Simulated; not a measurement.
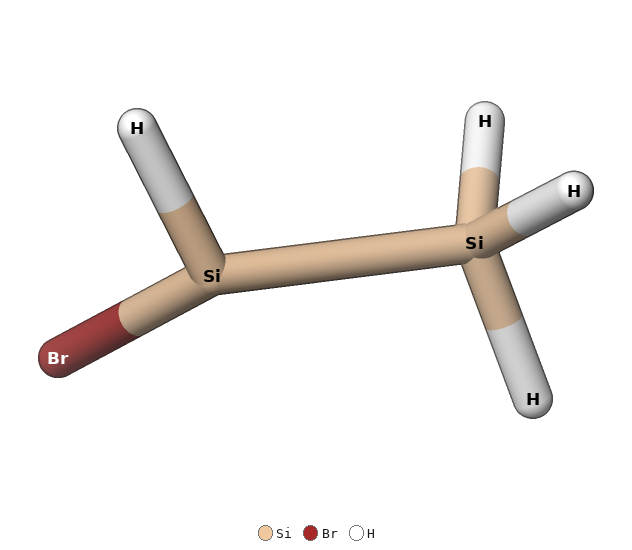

Starting geometry of the run.

Input:

```yaml
crystal:
  periodic: [false, false, false]
  atoms:
    - {symbol: Si, position_ang: [-0.829287, 0.444084, -0.363252]}
    - {symbol: Si, position_ang: [1.277650, -0.525466, -0.097933]}
    - {symbol: Br, position_ang: [1.129597, -2.307385, 1.230474]}
    - {symbol: H, position_ang: [-1.734626, -0.563442, -0.970876]}
    - {symbol: H, position_ang: [-0.695115, 1.610862, -1.275457]}
    - {symbol: H, position_ang: [-1.392667, 0.895640, 0.937752]}
    - {symbol: H, position_ang: [2.305548, 0.377706, 0.493492]}
basis:
  gaussian: {orbitals: "6-31G*"}
magnetization: {spin_polarized: false, initial_magnetization: 1}
hamiltonian: {xc: {name: PBE}, dispersion: d4}
md: {timestep: 2 fs, n_steps: 20, ensemble: nve, temperature: 500, initial_velocities: maxwell_boltzmann, seed: 520}
```

It was started with:

```sh
dft run in.yaml --threads 4 --pin off --events-out ev --progress --plain --max-ram 10444MiB
```

Output (its end):

```
mean field -85838.35416462 eV, -3154.5013322237 hartree, gradient 7.0e-6 eV, S^2 0.750000; 1 other end points of the search recorded, 0 dependent functions left out
the calculation of the forces begins
reference -85838.35420218 eV, -3154.5013336040 hartree; 34, 33 occupied and 47, 48 virtual orbitals, 942 factors
md step    20: t =    40.00 fs  T =   215.6 K  F+E_penalty+E_count = -85838.52676643 eV  E_kin = 0.139329 eV  conserved = -85838.38743728 eV  (32 SCF iters, 5 dispersion substeps)
Total energy: -85838.52680399 eV, -3154.5076766034 hartree
Atom 0 at    -0.882023     0.480665    -0.397134 Å, force     0.376124     1.063413     0.599822 eV/Å
Atom 1 at     1.297901    -0.472085    -0.100032 Å, force     0.166508     0.232605     0.373824 eV/Å
Atom 2 at     1.141030    -2.347787     1.244792 Å, force     0.169007     0.613420    -0.259028 eV/Å
Atom 3 at    -2.000782    -0.481584    -0.708950 Å, force     0.246563     0.089692     0.030017 eV/Å
Atom 4 at    -0.658469     1.507467    -1.503628 Å, force    -0.184421    -0.382257     0.102032 eV/Å
Atom 5 at    -1.222957     1.389343     0.836198 Å, force     0.076245    -0.721907    -0.645199 eV/Å
Atom 6 at     2.364163     0.601668     0.428851 Å, force    -0.850025    -0.894965    -0.201469 eV/Å
Dipole moment:    -0.098934     0.244258    -0.168111 e Å
```

The run converged.

The run behind this (7 atoms in its input) took 14 s of wall time on 4 threads of Intel Xeon Platinum 8559C. The host was shared with other jobs. The program was a development build.
